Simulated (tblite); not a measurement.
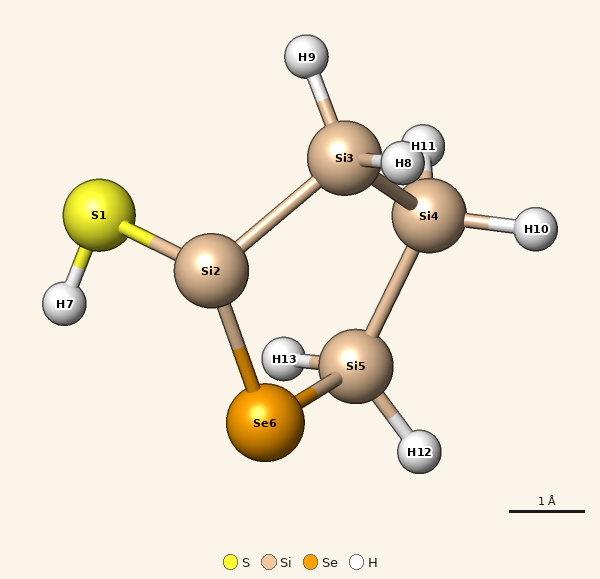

Fig. 1: The structure (ball-and-stick view, seen at a tilt; atoms are numbered from 1 in the order of the input). Bond lengths as drawn: H–S 1.32 Å, H–Si 1.46 to 1.47 Å, Se–Si 2.31 to 2.37 Å, Si–Si 2.34 to 2.36 Å and S–Si 2.20 Å.

**Frequency calculation, with input and output: Si4H7SeS**

System: Si4H7SeS, multiplicity 2.
Method: GFN2-xTB harmonic vibrations, gas phase (tblite 0.8.0).

It belongs to a series of runs on one base structure; here: H removed from Si.

### What the program printed
```
mode    cm-1     km/mol
  1      26.3      1.04
  2      38.6      0.27
  3      84.2      0.92
  4     110.1      7.59
  5     139.0      0.50
  6     171.4      1.27
  7     202.3     31.80
  8     265.2     22.36
  9     299.1     35.21
 10     315.7     12.83
 11     325.4      0.52
 12     369.6     11.18
 13     383.6     16.55
 14     394.1      6.61
 15     429.2     43.36
 16     446.8     14.65
 17     459.3     31.77
 18     495.4    189.61
 19     512.1     16.78
 20     555.7     10.76
 21     577.5    283.69
 22     649.6    236.45
 23     657.4    180.35
 24     777.0     87.98
 25     790.5    430.02
 26     813.0    193.53
 27    2196.0     11.56
 28    2202.2    187.99
 29    2211.9    240.66
 30    2231.8    125.32
 31    2239.5    502.41
 32    2298.6    235.39
 33    2476.0     51.14
```

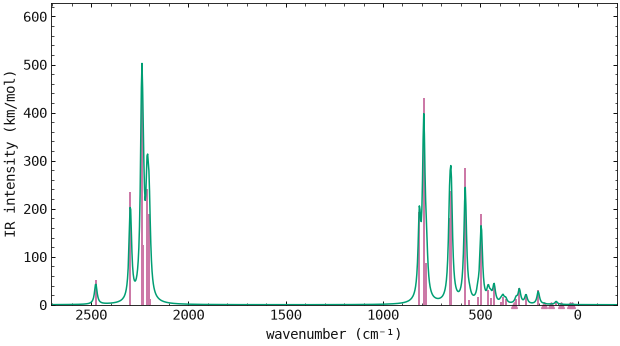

Fig. 2: Harmonic infrared spectrum, unscaled: sticks (degenerate modes added up, dark ones marked on the axis) with a Lorentzian envelope of 16 cm⁻¹ full width, scaled to the tallest stick. 33 modes from 26 to 2476 cm⁻¹, none imaginary. The strongest line is at 2240 cm⁻¹ (502 km/mol).

This output came from the following input.

### Input file
```
{"job": {"kind": "ir", "xc": "GFN2-xTB", "basis": "xTB"}, "charge": 0, "multiplicity": 2}
S      2.753030     0.076933     1.226793
Si     1.404884    -1.533989     0.558678
Si     0.723080    -0.830764    -1.592345
Si    -1.013050     0.695955    -1.169078
Si    -1.444024     0.623910     1.130132
Se    -0.496543    -1.316877     1.958143
H      2.417109     0.001485     2.503968
H      0.307342    -2.037966    -2.315193
H      1.872923    -0.301024    -2.326905
H     -2.225361     0.370782    -1.929215
H     -0.664057     2.069445    -1.547831
H     -2.820207     0.480596     1.586611
H     -0.819514     1.702001     1.898513
```

The first line tells a small driver script what to run in tblite; the rest is the geometry in Å.

Launched with:
```bash
OMP_NUM_THREADS=1 python <driver script> task.json out
```

### Results in brief

- outcome: converged
- total energy: −460.3055 eV
- zero-point energy: 37.3750 kcal/mol
- hardware: 1 CPU thread, shared host
- wall time: 0.76 s
- peak memory: 0.18 GiB

Hardware used: one thread of Arm Neoverse V1. The machine was shared with other jobs.
